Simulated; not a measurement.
## Geometry relaxation, with input and output: C4H7ClO

- system: C4H7ClO (2-chloroethyl vinyl ether)
- method: HF/6-31G*, RHF

The geometry comes from this level: PBE0-D4/def2-TZVP. Figures and captions count atoms from 1; the log counts them from 0 in places.

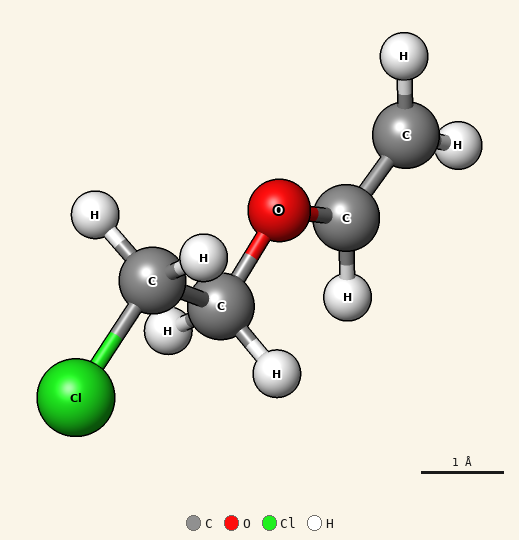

Figure 1. The structure as given in the input (ball-and-stick view, seen at a tilt). Bond lengths as drawn: C–C 1.32 to 1.51 Å, C–Cl 1.78 Å, C–H 1.08 to 1.10 Å and C–O 1.35 to 1.41 Å.

### The input
```yaml
crystal:
  periodic: [false, false, false]
  atoms:
    - {symbol: C, position_ang: [-1.579210, -1.934490, 0.980600]}
    - {symbol: C, position_ang: [-0.767220, -1.300840, 0.147900]}
    - {symbol: O, position_ang: [-0.274530, -0.068420, 0.407560]}
    - {symbol: C, position_ang: [0.582520, 0.460400, -0.581860]}
    - {symbol: C, position_ang: [1.008730, 1.825260, -0.102060]}
    - {symbol: Cl, position_ang: [2.096150, 2.563520, -1.296230]}
    - {symbol: H, position_ang: [-1.944240, -2.918040, 0.722730]}
    - {symbol: H, position_ang: [-1.888450, -1.489980, 1.918020]}
    - {symbol: H, position_ang: [-0.450720, -1.739650, -0.796580]}
    - {symbol: H, position_ang: [0.061370, 0.544760, -1.542740]}
    - {symbol: H, position_ang: [1.460520, -0.181690, -0.719090]}
    - {symbol: H, position_ang: [1.545970, 1.756740, 0.842540]}
    - {symbol: H, position_ang: [0.149090, 2.482450, 0.019190]}
basis:
  gaussian: {orbitals: "6-31G*"}
output: {orbitals: {seedname: orbitals}}
relax: {f_tol: 0.002}
hamiltonian: {xc: hf}
```

Run as:
```bash
dft run run.yaml --threads 1 --pin off --max-ram 3480MiB --events-out events.jsonl --progress --plain --runs-dir runs
```

### Output
```
The last accepted step is kept in runs//last_step.txt (removed where the run ends without a failure and the disk answers)
Functional definition: HF
  name "HF"
  exchange = exact_x
  correlation = 0
1227 factors; integrals over basis functions are off by at most 3.4e-4 eV
mean field evaluation 1: about -18769.1244 eV, gradient 3.1e1 eV
mean field evaluation 2: about -18769.2394 eV, gradient 3.1e1 eV
mean field evaluation 4: about -18771.7969 eV, gradient 4.0e0 eV
mean field evaluation 8: about -18771.8403 eV, gradient 2.9e-4 eV
mean field -18771.84026193 eV, -689.8524056156 hartree, gradient 2.2e-5 eV, S^2 0.000000; 0 other end points of the search recorded, 0 dependent functions left out
the calculation of the forces begins
reference -18771.84026193 eV, -689.8524056156 hartree; 28, 28 occupied and 80, 80 virtual orbitals, 1227 factors
relax step   1: F+E_penalty+E_count = -18771.84026193 eV  Δ(F+E_penalty+E_count) = +0.000e0 eV  max|allowed force component| = 6.167e-1 eV/Å  Δτ_max = 0.0000 Å  (34 SCF iters, accepted)
these checks for a lower state are left out or cut short: starts, cluster_reference, orbital_swaps, neighbouring_geometries, increment
1227 factors; integrals over basis functions are off by at most 3.3e-4 eV
mean field evaluation 16: about -18771.8636 eV, gradient 1.9e-3 eV
mean field -18771.86364973 eV, -689.8532651012 hartree, gradient 2.2e-5 eV, S^2 0.000000; 0 other end points of the search recorded, 0 dependent functions left out
the calculation of the forces begins
reference -18771.86364973 eV, -689.8532651012 hartree; 28, 28 occupied and 80, 80 virtual orbitals, 1227 factors
relax step   2: F+E_penalty+E_count = -18771.86364973 eV  Δ(F+E_penalty+E_count) = -2.339e-2 eV  max|allowed force component| = 2.714e-1 eV/Å  Δτ_max = 0.0324 Å  (33 SCF iters, accepted)
these checks for a lower state are left out or cut short: starts, cluster_reference, orbital_swaps, neighbouring_geometries, increment
1227 factors; integrals over basis functions are off by at most 3.3e-4 eV
mean field -18771.86599217 eV, -689.8533511843 hartree, gradient 2.2e-5 eV, S^2 0.000000; 0 other end points of the search recorded, 0 dependent functions left out
the calculation of the forces begins
reference -18771.86599217 eV, -689.8533511843 hartree; 28, 28 occupied and 80, 80 virtual orbitals, 1227 factors
relax step   3: F+E_penalty+E_count = -18771.86599217 eV  Δ(F+E_penalty+E_count) = -2.342e-3 eV  max|allowed force component| = 5.109e-2 eV/Å  Δτ_max = 0.0121 Å  (34 SCF iters, accepted)
these checks for a lower state are left out or cut short: starts, cluster_reference, orbital_swaps, neighbouring_geometries, increment
1227 factors; integrals over basis functions are off by at most 3.3e-4 eV
mean field -18771.86619648 eV, -689.8533586927 hartree, gradient 2.6e-5 eV, S^2 0.000000; 0 other end points of the search recorded, 0 dependent functions left out
the calculation of the forces begins
reference -18771.86619648 eV, -689.8533586927 hartree; 28, 28 occupied and 80, 80 virtual orbitals, 1227 factors
relax step   4: F+E_penalty+E_count = -18771.86619648 eV  Δ(F+E_penalty+E_count) = -2.043e-4 eV  max|allowed force component| = 1.021e-2 eV/Å  Δτ_max = 0.0071 Å  (27 SCF iters, accepted)
these checks for a lower state are left out or cut short: starts, cluster_reference, orbital_swaps, neighbouring_geometries, increment
1227 factors; integrals over basis functions are off by at most 3.3e-4 eV
mean field evaluation 32: about -18771.7427 eV, gradient 4.0e-1 eV
mean field -18771.86623343 eV, -689.8533600507 hartree, gradient 1.1e-5 eV, S^2 0.000000; 0 other end points of the search recorded, 0 dependent functions left out
the calculation of the forces begins
reference -18771.86623343 eV, -689.8533600507 hartree; 28, 28 occupied and 80, 80 virtual orbitals, 1227 factors
relax step   5: F+E_penalty+E_count = -18771.86623343 eV  Δ(F+E_penalty+E_count) = -3.695e-5 eV  max|allowed force component| = 7.019e-3 eV/Å  Δτ_max = 0.0022 Å  (25 SCF iters, accepted)
these checks for a lower state are left out or cut short: starts, cluster_reference, orbital_swaps, neighbouring_geometries, increment
1227 factors; integrals over basis functions are off by at most 3.3e-4 eV
mean field -18771.86623646 eV, -689.8533601619 hartree, gradient 5.3e-5 eV, S^2 0.000000; 0 other end points of the search recorded, 0 dependent functions left out
the calculation of the forces begins
reference -18771.86623646 eV, -689.8533601619 hartree; 28, 28 occupied and 80, 80 virtual orbitals, 1227 factors
relax step   6: F+E_penalty+E_count = -18771.86623646 eV  Δ(F+E_penalty+E_count) = -3.027e-6 eV  max|allowed force component| = 3.518e-3 eV/Å  Δτ_max = 0.0010 Å  (22 SCF iters, accepted)
these checks for a lower state are left out or cut short: starts, cluster_reference, orbital_swaps, neighbouring_geometries, increment
1227 factors; integrals over basis functions are off by at most 3.3e-4 eV
mean field -18771.86623982 eV, -689.8533602853 hartree, gradient 7.7e-5 eV, S^2 0.000000; 0 other end points of the search recorded, 0 dependent functions left out
the calculation of the forces begins
reference -18771.86623982 eV, -689.8533602853 hartree; 28, 28 occupied and 80, 80 virtual orbitals, 1227 factors
relax step   7: F+E_penalty+E_count = -18771.86623982 eV  Δ(F+E_penalty+E_count) = -3.357e-6 eV  max|allowed force component| = 1.281e-3 eV/Å  Δτ_max = 0.0017 Å  (22 SCF iters, accepted)
```

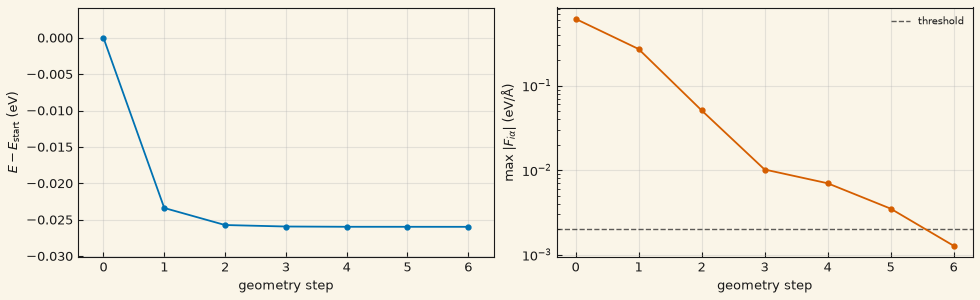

Figure 2. Progress of the relaxation, step by step (the first geometry is step 0 here and step 1 in the log).

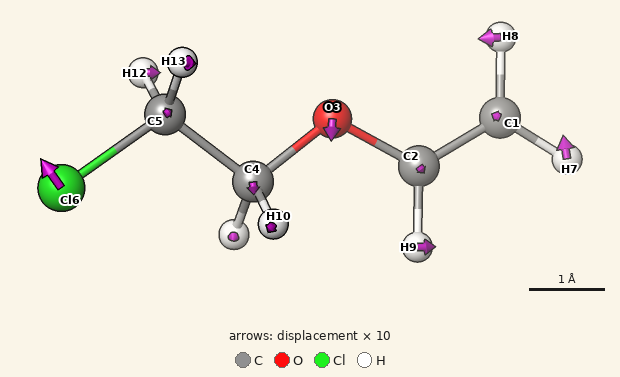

Figure 3. The starting structure with the displacements as pink arrows, magnified 10 times (ball-and-stick view, seen at a tilt). The two geometries are laid on each other by the best rigid fit. The atom that moves furthest after the best rigid fit is Cl6 (0.050 Å). Largest moves by element: Cl 0.050 Å, H 0.034 Å, O 0.032 Å, C 0.019 Å. Among the contacts that change: C5–Cl6 1.776 → 1.790 Å, C2–H9 1.088 → 1.077 Å, C4–H10 1.096 → 1.085 Å, O3–C4 1.412 → 1.401 Å. The energy falls by 0.026 eV in 6 geometry steps. Largest force component: 0.62 eV/Å at the start, 0.0013 eV/Å at the end. (Atoms are counted from 1 in the order of the input.)

```
1227 factors; integrals over basis functions are off by at most 3.3e-4 eV
mean field -18771.86623982 eV, -689.8533602853 hartree, gradient 7.7e-5 eV, S^2 0.000000; 1 other end points of the search recorded, 0 dependent functions left out
the calculation of the forces begins
reference -18771.86623982 eV, -689.8533602853 hartree; 28, 28 occupied and 80, 80 virtual orbitals, 1227 factors
Total energy: -18771.86623982 eV, -689.8533602853 hartree
Atom 0 at    -1.573159    -1.922187     0.982685 Å, force     0.000364     0.000033    -0.000424 eV/Å
Atom 1 at    -0.769372    -1.311132     0.140412 Å, force     0.000724     0.001281    -0.000365 eV/Å
Atom 2 at    -0.265612    -0.079263     0.378824 Å, force    -0.000547    -0.000238     0.000597 eV/Å
Atom 3 at     0.587057     0.451462    -0.597729 Å, force     0.000203     0.000164     0.000066 eV/Å
Atom 4 at     1.000964     1.819616    -0.093822 Å, force    -0.000390    -0.000990    -0.000048 eV/Å
Atom 5 at     2.101924     2.603717    -1.267910 Å, force     0.000419     0.000313    -0.000283 eV/Å
Atom 6 at    -1.949993    -2.899662     0.751249 Å, force     0.000142     0.000579     0.000538 eV/Å
Atom 7 at    -1.868380    -1.465225     1.908793 Å, force    -0.000218    -0.000370     0.000321 eV/Å
Atom 8 at    -0.467050    -1.759957    -0.790734 Å, force    -0.000156    -0.000833    -0.000654 eV/Å
Atom 9 at     0.074536     0.540278    -1.549960 Å, force     0.000169     0.000286    -0.000335 eV/Å
Atom 10 at     1.459266    -0.179728    -0.732475 Å, force    -0.000464    -0.000226     0.000294 eV/Å
Atom 11 at     1.526782     1.741249     0.843826 Å, force    -0.000235     0.000260     0.000025 eV/Å
Atom 12 at     0.143017     2.460852     0.026822 Å, force    -0.000011    -0.000260     0.000266 eV/Å
Dipole moment:    -0.129855    -0.263623    -0.014698 e Å
```

### Trajectory as extended XYZ (Å, eV, eV/Å), 7 frames, from step=1 to step=7
```
13
Properties=species:S:1:pos:R:3:forces:R:3 step=1 energy=-18771.84026
C    -1.5792   -1.9345    0.9806    0.2408   0.1675  -0.2639
C    -0.7672   -1.3008    0.1479   -0.3156  -0.4301   0.1562
O    -0.2745   -0.0684    0.4076    0.2865   0.0616  -0.4363
C     0.5825    0.4604   -0.5819   -0.1276  -0.4377  -0.1663
C     1.0087    1.8253   -0.1021   -0.2355   0.2456   0.6167
Cl    2.0962    2.5635   -1.2962    0.2094   0.1853  -0.1922
H    -1.9442   -2.9180    0.7227    0.0761   0.2670   0.1101
H    -1.8884   -1.4900    1.9180    0.0911  -0.1491  -0.2933
H    -0.4507   -1.7396   -0.7966   -0.1421   0.1619   0.3916
H     0.0614    0.5448   -1.5427    0.1703  -0.0644   0.3751
H     1.4605   -0.1817   -0.7191   -0.3556   0.2078   0.0657
H     1.5460    1.7567    0.8425   -0.2078   0.0269  -0.3344
H     0.1491    2.4825    0.0192    0.3100  -0.2423  -0.0289
13
Properties=species:S:1:pos:R:3:forces:R:3 step=2 energy=-18771.86365
C    -1.5749   -1.9275    0.9797    0.0292   0.0195  -0.0339
C    -0.7687   -1.3059    0.1456   -0.0406  -0.0670   0.0106
O    -0.2694   -0.0737    0.3934    0.1059   0.0506  -0.1385
C     0.5843    0.4552   -0.5895   -0.0713  -0.1901  -0.0458
C     1.0073    1.8235   -0.1010   -0.1374   0.0427   0.2714
Cl    2.1015    2.5914   -1.2806    0.0842   0.0577  -0.0920
H    -1.9443   -2.9061    0.7344    0.0082   0.0566   0.0365
H    -1.8777   -1.4787    1.9091    0.0115  -0.0360  -0.0512
H    -0.4608   -1.7499   -0.7886   -0.0221   0.0420   0.0765
H     0.0655    0.5365   -1.5418    0.0503   0.0106   0.0775
H     1.4533   -0.1844   -0.7246   -0.0618   0.0686   0.0117
H     1.5339    1.7503    0.8397   -0.0240  -0.0035  -0.0886
H     0.1501    2.4694    0.0241    0.0678  -0.0516  -0.0342
13
Properties=species:S:1:pos:R:3:forces:R:3 step=3 energy=-18771.86599
C    -1.5733   -1.9226    0.9812    0.0012   0.0024   0.0041
C    -0.7684   -1.3081    0.1430   -0.0008   0.0066   0.0066
O    -0.2654   -0.0762    0.3835    0.0065  -0.0181  -0.0277
C     0.5864    0.4519   -0.5963   -0.0284   0.0022   0.0511
C     1.0024    1.8203   -0.0956   -0.0291  -0.0262   0.0264
Cl    2.1005    2.5985   -1.2722    0.0349   0.0337  -0.0295
H    -1.9469   -2.8998    0.7443   -0.0080  -0.0103   0.0050
H    -1.8719   -1.4700    1.9079   -0.0061   0.0050   0.0125
H    -0.4644   -1.7558   -0.7877    0.0078  -0.0027  -0.0178
H     0.0714    0.5386   -1.5468   -0.0012   0.0061  -0.0164
H     1.4566   -0.1813   -0.7305    0.0162  -0.0030  -0.0062
H     1.5279    1.7429    0.8422    0.0141  -0.0034   0.0021
H     0.1450    2.4616    0.0269   -0.0071   0.0076  -0.0102
13
Properties=species:S:1:pos:R:3:forces:R:3 step=4 energy=-18771.86620
C    -1.5736   -1.9227    0.9825   -0.0008   0.0052   0.0008
C    -0.7690   -1.3104    0.1420    0.0013  -0.0006  -0.0027
O    -0.2652   -0.0787    0.3806    0.0008   0.0041  -0.0002
C     0.5867    0.4515   -0.5972    0.0035   0.0098   0.0031
C     1.0020    1.8200   -0.0950   -0.0083  -0.0074   0.0076
Cl    2.1023    2.6048   -1.2695   -0.0072  -0.0098   0.0036
H    -1.9490   -2.9001    0.7488   -0.0029  -0.0044   0.0010
H    -1.8716   -1.4674    1.9084    0.0011   0.0029   0.0052
H    -0.4661   -1.7593   -0.7888    0.0047  -0.0018  -0.0072
H     0.0731    0.5401   -1.5485   -0.0036  -0.0012  -0.0102
H     1.4582   -0.1800   -0.7322    0.0074  -0.0071  -0.0036
H     1.5280    1.7415    0.8424    0.0067   0.0027   0.0040
H     0.1441    2.4608    0.0266   -0.0028   0.0076  -0.0015
13
Properties=species:S:1:pos:R:3:forces:R:3 step=5 energy=-18771.86623
C    -1.5737   -1.9220    0.9824    0.0020  -0.0015   0.0022
C    -0.7691   -1.3108    0.1410    0.0010  -0.0040  -0.0025
O    -0.2652   -0.0791    0.3793   -0.0035  -0.0011   0.0038
C     0.5869    0.4515   -0.5977    0.0014   0.0051   0.0024
C     1.0012    1.8197   -0.0938    0.0033  -0.0018  -0.0070
Cl    2.1017    2.6038   -1.2687   -0.0025  -0.0017   0.0028
H    -1.9497   -2.8997    0.7502   -0.0009   0.0005   0.0009
H    -1.8699   -1.4661    1.9088   -0.0003   0.0024  -0.0019
H    -0.4659   -1.7604   -0.7896   -0.0007   0.0020  -0.0008
H     0.0739    0.5404   -1.5496    0.0003   0.0005  -0.0009
H     1.4589   -0.1798   -0.7328    0.0009   0.0002  -0.0005
H     1.5276    1.7414    0.8434   -0.0011   0.0000   0.0005
H     0.1434    2.4611    0.0271   -0.0001  -0.0006   0.0011
13
Properties=species:S:1:pos:R:3:forces:R:3 step=6 energy=-18771.86624
C    -1.5732   -1.9222    0.9827   -0.0029   0.0000  -0.0015
C    -0.7688   -1.3112    0.1409   -0.0020  -0.0017  -0.0027
O    -0.2651   -0.0793    0.3792   -0.0009   0.0001   0.0011
C     0.5870    0.4515   -0.5977    0.0004   0.0006   0.0012
C     1.0011    1.8196   -0.0937    0.0023   0.0004  -0.0035
Cl    2.1015    2.6037   -1.2685   -0.0002   0.0004   0.0007
H    -1.9498   -2.8996    0.7507    0.0005   0.0002   0.0013
H    -1.8700   -1.4653    1.9084    0.0027   0.0001   0.0001
H    -0.4663   -1.7604   -0.7900    0.0016   0.0005   0.0015
H     0.0740    0.5405   -1.5497    0.0003   0.0001   0.0008
H     1.4591   -0.1797   -0.7330   -0.0007   0.0005   0.0002
H     1.5275    1.7412    0.8436   -0.0011  -0.0003   0.0000
H     0.1432    2.4609    0.0273    0.0001  -0.0009   0.0007
13
Properties=species:S:1:pos:R:3:forces:R:3 step=7 energy=-18771.86624
C    -1.5732   -1.9222    0.9827    0.0004   0.0000  -0.0004
C    -0.7694   -1.3111    0.1404    0.0007   0.0013  -0.0004
O    -0.2656   -0.0793    0.3788   -0.0005  -0.0002   0.0006
C     0.5871    0.4515   -0.5977    0.0002   0.0002   0.0001
C     1.0010    1.8196   -0.0938   -0.0004  -0.0010   0.0000
Cl    2.1019    2.6037   -1.2679    0.0004   0.0003  -0.0003
H    -1.9500   -2.8997    0.7512    0.0001   0.0006   0.0005
H    -1.8684   -1.4652    1.9088   -0.0002  -0.0004   0.0003
H    -0.4671   -1.7600   -0.7907   -0.0002  -0.0008  -0.0007
H     0.0745    0.5403   -1.5500    0.0002   0.0003  -0.0003
H     1.4593   -0.1797   -0.7325   -0.0005  -0.0002   0.0003
H     1.5268    1.7412    0.8438   -0.0002   0.0003   0.0000
H     0.1430    2.4609    0.0268    0.0000  -0.0003   0.0003
```

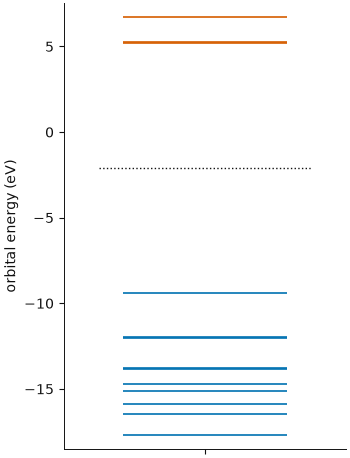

Figure 4. Orbital energies near the frontier; the dotted line parts filled from empty levels, and levels within 0.02 eV of each other stand side by side. Highest filled −9.40 eV, lowest empty 5.21 eV, 14.61 eV apart.

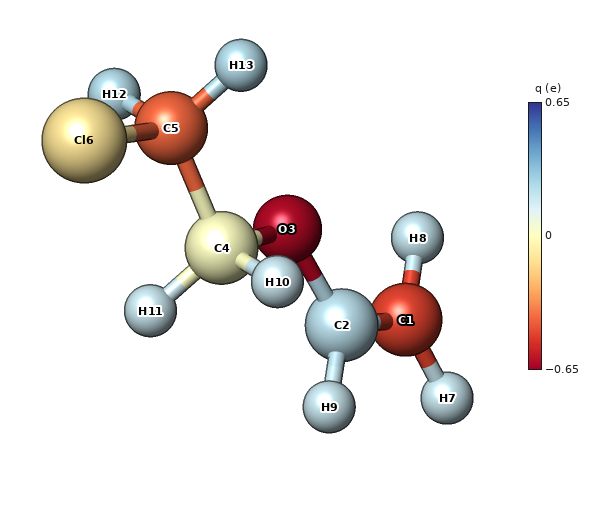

Figure 5. Mulliken charges, as the colour of each atom (ball-and-stick view, seen at a tilt; atoms are numbered from 1 in the order of the input). By element: C −0.47 to +0.21, O −0.62, Cl −0.10 and H +0.18 to +0.23 e.

### Key numbers

```csv
quantity,value
outcome,converged
total energy,−689.853360 hartree
basis functions,108
largest force,0.002 eV/Å
SCF solution under orbital rotations,stable
HOMO,−9.40 eV
LUMO,5.21 eV
dipole moment,1.41 D
hardware,"1 thread of Arm Neoverse V1, 24 GiB of memory available, shared host"
wall time,26 s
peak memory,0.23 GiB
```
